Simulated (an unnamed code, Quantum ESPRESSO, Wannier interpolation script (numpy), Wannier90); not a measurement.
# 1T ScF2 monolayer: intrinsic Hall effects, part 2 of 3

How large a transverse current does the Berry curvature of 1T ScF2 monolayer drive, and how does it follow the filling?

Quantum ESPRESSO and Wannier90; PBE, plane waves, spinors with spin–orbit coupling; Wannier interpolation.

So far. Step 4 (Self-consistent run): The run ends ferromagnetic, in the typed pattern.

### Step 8. Wannier90

Level of this step: PBE plane-wave DFT on spinors with spin-orbit coupling, PseudoDojo norm-conserving fully relativistic potentials; Wannier functions (Wannier90).

The subspace is chosen for smoothness across the zone with the frozen states kept; with no localisation steps the functions are the projections of the trial orbitals on that subspace.

Contents of w.win:

```
num_wann = 28
num_bands = 94
exclude_bands = 1-8
dis_win_max = 23.11
dis_froz_max = 3.24
dis_num_iter = 40
dis_conv_tol = 1e-7
dis_mix_ratio = 0.8
num_iter = 0
conv_tol = 1e-6
conv_window = 4
num_print_cycles = 50
guiding_centres = true
spinors = true
spn_formatted = true
write_u_matrices = true
begin projections
f=0.000000,0.000000,0.500000:s;d
f=0.333333,0.666667,0.574127:s;p
f=0.666667,0.333333,0.425873:s;p
end projections
begin unit_cell_cart
ang
 3.21629691 -0.00000000 0.00000000
 -1.60814846 2.78539483 0.00000000
 0.00000000 0.00000000 15.62000000
end unit_cell_cart
begin atoms_frac
Sc 0.00000000 0.00000000 0.50000000
F 0.33333333 0.66666667 0.57412686
F 0.66666667 0.33333333 0.42587314
end atoms_frac
mp_grid = 5 5 1
begin kpoints
 0.0000000000 0.0000000000 0.0000000000
 0.0000000000 0.2000000000 0.0000000000
 0.0000000000 0.4000000000 0.0000000000
 ... (the rest of the uniform mesh)
end kpoints
```

Launch:

```sh
OMP_NUM_THREADS=1 mpirun -n 4 wannier90.x w > wannier90.out
```

What it wrote:

```text
[excerpt: banners, tables of k-points and intermediate centres left out]
                                    SYSTEM
                                    ------
                              Lattice Vectors (Ang)
                    a_1     3.216297  -0.000000   0.000000
                    a_2    -1.608148   2.785395   0.000000
                    a_3     0.000000   0.000000  15.620000
                   Unit Cell Volume:     139.93422  (Ang^3)
                        Reciprocal-Space Vectors (Ang^-1)
                    b_1     1.953546   1.127881  -0.000000
                    b_2     0.000000   2.255761  -0.000000
                    b_3    -0.000000  -0.000000   0.402253
 *----------------------------------------------------------------------------*
 |   Site       Fractional Coordinate          Cartesian Coordinate (Ang)     |
 +----------------------------------------------------------------------------+
 | sc   1   0.00000   0.00000   0.50000   |    0.00000   0.00000   7.81000    |
 | f    1   0.33333   0.66667   0.57413   |   -0.00000   1.85693   8.96786    |
 | f    2   0.66667   0.33333   0.42587   |    1.60815   0.92846   6.65214    |
 *----------------------------------------------------------------------------*
                                ------------
[... cut ...]
  WF centre and spread   10  ( -0.000647,  0.006410,  7.810037 )     1.58750000
  WF centre and spread   11  ( -0.004369,  0.002388,  7.809990 )     1.53777342
  WF centre and spread   12  ( -0.000389,  0.005317,  7.810034 )     1.59968338
  WF centre and spread   13  ( -0.000020,  1.856939,  8.875204 )     0.84876053
  WF centre and spread   14  ( -0.000007,  1.856928,  8.847092 )     0.96410632
  WF centre and spread   15  ( -0.000000,  1.856930,  8.970337 )     0.57005185
  WF centre and spread   16  ( -0.000013,  1.856948,  8.972785 )     0.57416297
  WF centre and spread   17  ( -0.001133,  1.860638,  8.946132 )     0.66150516
  WF centre and spread   18  ( -0.000157,  1.864944,  8.947468 )     0.66491212
  WF centre and spread   19  ( -0.000418,  1.854744,  8.946143 )     0.66116389
  WF centre and spread   20  ( -0.000060,  1.851375,  8.947560 )     0.66183304
  WF centre and spread   21  (  1.608168,  0.928456,  6.744797 )     0.84863949
  WF centre and spread   22  (  1.608155,  0.928467,  6.772908 )     0.96410323
  WF centre and spread   23  (  1.608149,  0.928465,  6.649663 )     0.57005131
  WF centre and spread   24  (  1.608161,  0.928447,  6.647215 )     0.57416263
  WF centre and spread   25  (  1.606984,  0.925557,  6.673857 )     0.66097454
  WF centre and spread   26  (  1.607917,  0.922286,  6.672540 )     0.66456142
  WF centre and spread   27  (  1.607744,  0.933012,  6.673868 )     0.66120308
  WF centre and spread   28  (  1.608093,  0.937416,  6.672449 )     0.66149826
  Sum of centres and spreads ( 12.832565, 22.359901,218.680005 )    34.95193478
         Spreads (Ang^2)       Omega I      =    25.787434534
        ================       Omega D      =     0.110627884
                               Omega OD     =     9.053872404
    Final Spread (Ang^2)       Omega Total  =    34.951934822
 Writing checkpoint file w.chk... done
 *---------------------------------------------------------------------------*
 |                               PLOTTING                                    |
 *---------------------------------------------------------------------------*
 *===========================================================================*
 *===========================================================================*
 All done: wannier90 exiting
```

Wannier90's subspace iteration was stopped at its cap, which is common practice; the check of the interpolation is the first test of the model.

Read from the output:

```
gauge-invariant spread : 25.79 Å²
diagonal spread        : 0.1106 Å²
off-diagonal spread    : 9.054 Å²
total spread           : 34.95 Å²
```

### Step 9. Check of the interpolation

Before any sum the model is held against the path.

Contents of w.win:

```
(the same file with)
geninterp = true
```

Launch:

```sh
OMP_NUM_THREADS=1 postw90.x w > geninterp.out
```

What it wrote:

```text
[excerpt: banners, tables of k-points and intermediate centres left out]
                                    SYSTEM
                                    ------
                              Lattice Vectors (Ang)
                    a_1     3.216297  -0.000000   0.000000
                    a_2    -1.608148   2.785395   0.000000
                    a_3     0.000000   0.000000  15.620000
                   Unit Cell Volume:     139.93422  (Ang^3)
                        Reciprocal-Space Vectors (Ang^-1)
                    b_1     1.953546   1.127881  -0.000000
                    b_2     0.000000   2.255761  -0.000000
                    b_3    -0.000000  -0.000000   0.402253
 *----------------------------------------------------------------------------*
 |   Site       Fractional Coordinate          Cartesian Coordinate (Ang)     |
 +----------------------------------------------------------------------------+
 | sc   1   0.00000   0.00000   0.50000   |    0.00000   0.00000   7.81000    |
 | f    1   0.33333   0.66667   0.57413   |   -0.00000   1.85693   8.96786    |
 | f    2   0.66667   0.33333   0.42587   |    1.60815   0.92846   6.65214    |
 *----------------------------------------------------------------------------*
 *-------------------------------- POSTW90 -----------------------------------*
 |  Number of Wannier Functions               :                28             |
 |  Number of electrons per state             :                 1             |
 |  Scissor shift applied to conduction bands :             0.000             |
 |  Number of valence bands                   :       not defined             |
 |  Fermi energy (eV)                         :             0.000             |
 |  Output verbosity (1=low, 5=high)          :                 1             |
[... cut ...]
 *----------------------------------------------------------------------------*
 *----------------------------------------------------------------------------*
 *------------------------Generic Band Interpolation--------------------------*
 |  Compute Properties at given k-points      :                 T             |
 |  Calculate band gradients                  :                 F             |
 |  Write data into a single file             :                 T             |
 *----------------------------------------------------------------------------*
 *---------------------------------- K-MESH ----------------------------------*
 +----------------------------------------------------------------------------+
 |                    Distance to Nearest-Neighbour Shells                    |
 |                    ------------------------------------                    |
 |          Shell             Distance (Ang^-1)          Multiplicity         |
 |          -----             -----------------          ------------         |
 +----------------------------------------------------------------------------+
 | The b-vectors are chosen automatically                                     |
 | The following shells are used:                       1,  2                 |
 +----------------------------------------------------------------------------+
 |                        Shell   # Nearest-Neighbours                        |
 |                        -----   --------------------                        |
 |                          1               2                                 |
 |                          2               6                                 |
 +----------------------------------------------------------------------------+
 | Completeness relation is fully satisfied [Eq. (B1), PRB 56, 12847 (1997)]  |
 +----------------------------------------------------------------------------+
 |                  b_k Vectors (Ang^-1) and Weights (Ang^2)                  |
 |                  ----------------------------------------                  |
 |            No.         b_k(x)      b_k(y)      b_k(z)        w_b           |
 |            ---        --------------------------------     --------        |
 +----------------------------------------------------------------------------+
 |                           b_k Directions (Ang^-1)                          |
 |                           -----------------------                          |
 |            No.           x           y           z                         |
 |            ---        --------------------------------                     |
 +----------------------------------------------------------------------------+
 Reading restart information from file w.chk :
 written on   at 21:34:03 ... done
 *---------------------------------------------------------------------------*
 |                      Generic Band Interpolation routines                  |
 *---------------------------------------------------------------------------*
 |                                All done.                                  |
 *---------------------------------------------------------------------------*
 *===========================================================================*
 *===========================================================================*
 All done: postw90 exiting
```

Hardware: 1 MPI rank.

Wannier model against the run's bands. The electronic bands at the labelled points (eV, zero at the Fermi level; # counts the bands kept):

```csv
point,#1,#2,#3,#4,#5
Γ,0.11,0.14,0.15,0.49,0.58
M,-0.92,-0.02,1.13,1.38,1.74
K,0.14,0.31,0.79,1.19,1.29
Γ,0.11,0.14,0.15,0.49,0.58
```

The same for DFT:

```csv
point,#1,#2,#3,#4,#5
Γ,0.11,0.14,0.15,0.49,0.58
M,-0.93,-0.01,1.15,1.42,1.76
K,0.22,0.24,0.78,1.27,1.28
Γ,0.11,0.14,0.15,0.49,0.58
```

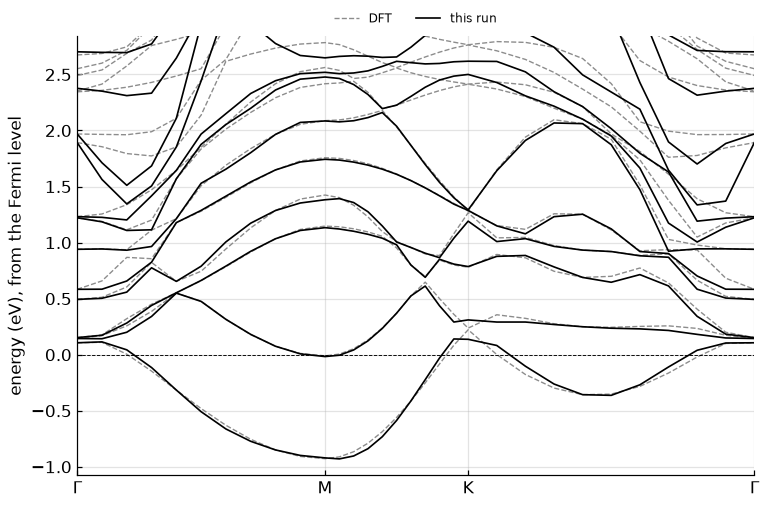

Electronic bands along the path; dashed: DFT.

Numbers from this step:

```
miss along the path near the Fermi energy, r.m.s.  : 0.0358 eV
miss along the path near the Fermi energy, largest : 0.203 eV
```

### Step 10. Hall conductivity by postw90

postw90 sums the same curvature point by point at zero temperature, here on a coarse mesh as a check of size and sign.

Contents of w.win:

```
(the same file with)
berry = true
berry_task = ahc
berry_kmesh = 55 55 1
berry_curv_adpt_kmesh = 3
berry_curv_adpt_kmesh_thresh = 200
fermi_energy_min = -0.0083
fermi_energy_max = 1.9917
fermi_energy_step = 0.1
```

Launch:

```sh
OMP_NUM_THREADS=1 mpirun -n 4 postw90.x w > ahc.out
```

What it wrote:

```text
[excerpt: banners, tables of k-points and intermediate centres left out]
                                    SYSTEM
                                    ------
                              Lattice Vectors (Ang)
                    a_1     3.216297  -0.000000   0.000000
                    a_2    -1.608148   2.785395   0.000000
                    a_3     0.000000   0.000000  15.620000
                   Unit Cell Volume:     139.93422  (Ang^3)
                        Reciprocal-Space Vectors (Ang^-1)
                    b_1     1.953546   1.127881  -0.000000
                    b_2     0.000000   2.255761  -0.000000
                    b_3    -0.000000  -0.000000   0.402253
 *----------------------------------------------------------------------------*
 |   Site       Fractional Coordinate          Cartesian Coordinate (Ang)     |
 +----------------------------------------------------------------------------+
 | sc   1   0.00000   0.00000   0.50000   |    0.00000   0.00000   7.81000    |
 | f    1   0.33333   0.66667   0.57413   |   -0.00000   1.85693   8.96786    |
 | f    2   0.66667   0.33333   0.42587   |    1.60815   0.92846   6.65214    |
 *----------------------------------------------------------------------------*
 *-------------------------------- POSTW90 -----------------------------------*
 |  Number of Wannier Functions               :                28             |
 |  Number of electrons per state             :                 1             |
 |  Scissor shift applied to conduction bands :             0.000             |
 |  Number of valence bands                   :       not defined             |
 |  Fermi energy     :      21 steps from   -0.008 to    1.992 eV             |
 |  Output verbosity (1=low, 5=high)          :                 1             |
[... cut ...]
 ==========    -0.1434     0.0812    -4.3354
 Fermi energy (ev):    0.9917
  Points triggering refinement:    0( 0.00%)
 AHC (S/cm)       x          y          z
 ==========    -0.1883     0.0837     9.8825
 Fermi energy (ev):    1.0917
  Points triggering refinement:    0( 0.00%)
 AHC (S/cm)       x          y          z
 ==========    -0.2014     0.0542    57.8205
 Fermi energy (ev):    1.1917
  Points triggering refinement:    5( 0.17%)
 AHC (S/cm)       x          y          z
 ==========     0.6833    -0.4883   -45.3139
 Fermi energy (ev):    1.2917
  Points triggering refinement:    0( 0.00%)
 AHC (S/cm)       x          y          z
 ==========    -0.0191    -0.2653   -18.9000
 Fermi energy (ev):    1.3917
  Points triggering refinement:    0( 0.00%)
 AHC (S/cm)       x          y          z
 ==========     0.2783    -0.1226     3.7764
 Fermi energy (ev):    1.4917
  Points triggering refinement:    0( 0.00%)
 AHC (S/cm)       x          y          z
 ==========     0.3536    -0.3180    37.2429
 Fermi energy (ev):    1.5917
  Points triggering refinement:    5( 0.17%)
 AHC (S/cm)       x          y          z
 ==========     1.3326     0.0970   165.8260
 Fermi energy (ev):    1.6917
  Points triggering refinement:    0( 0.00%)
 AHC (S/cm)       x          y          z
 ==========     1.3493    -0.0373    16.5988
 Fermi energy (ev):    1.7917
  Points triggering refinement:    3( 0.10%)
 AHC (S/cm)       x          y          z
 ==========    -0.1849     0.4233    28.8416
 Fermi energy (ev):    1.8917
  Points triggering refinement:    6( 0.20%)
 AHC (S/cm)       x          y          z
 ==========     0.9842    -0.1662  -106.8570
 Fermi energy (ev):    1.9917
  Points triggering refinement:    6( 0.20%)
 AHC (S/cm)       x          y          z
 ==========    -0.7295     0.6273    20.7038
 *===========================================================================*
 *===========================================================================*
 All done: postw90 exiting
```

Hardware: 4 MPI ranks.

T = 0 K, mesh [55, 55, 1]. The anomalous Hall conductivity, xy by shift of the Fermi energy, zero at the Fermi energy typed for the model:

```csv
shift of the Fermi energy (eV),"anomalous Hall conductivity, xy (e²/h)"
-1.000,0
-0.900,0
-0.800,0
-0.700,-0.001
-0.600,-0.001
-0.500,-0.002
-0.400,-0.004
-0.300,-0.015
-0.200,-0.027
-0.100,-0.017
0.000,0.04
0.100,0.233
0.200,-0.183
0.300,-0.076
0.400,0.015
0.500,0.15
0.600,0.668
0.700,0.067
0.800,0.116
0.900,-0.431
1.000,0.083
```

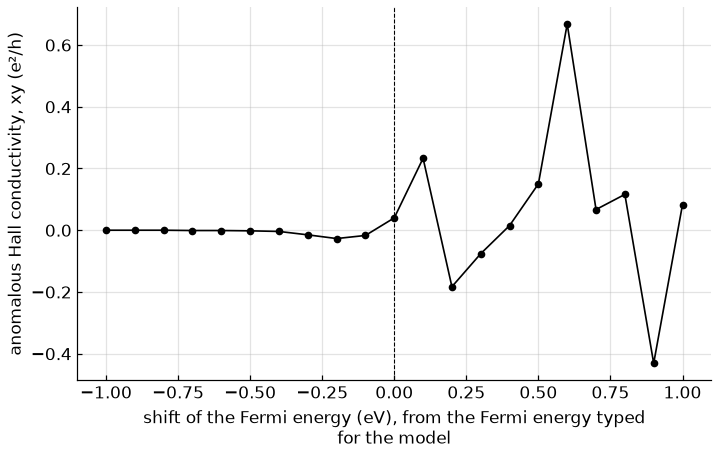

Anomalous Hall conductivity, xy against shift of the Fermi energy.

The scan is centred on the Fermi energy typed for the model. At zero temperature and on this coarse mesh it is a rough check: at zero shift it gives 0.040 against 0.009 from the script's dense sum, whose Fermi energy is moved by +38 meV.

(Part 2 of 3 ends here.)

[Logs and program files are shortened in this print: banners, set-up blocks, solver, clock and traceback lines can be left out without a mark of their own.]

[Logs are printed without paths, hosts, clocks, repeated set-up lines and the standing remarks that a program may print on its own settings, such as how far it seeks lower states.]

[Hosts, paths, dates, database ids (printed as entryN), source tags and the programs' standing remarks are cut or masked in the printed files.]

[Where a cell is said to come from a database of computed structures, the database is the Materials Project.]

[Lattice constants of own cells that a recipe calls measured were typed without a cited source.]

[This study's Quantum ESPRESSO runs used version 7.5.]
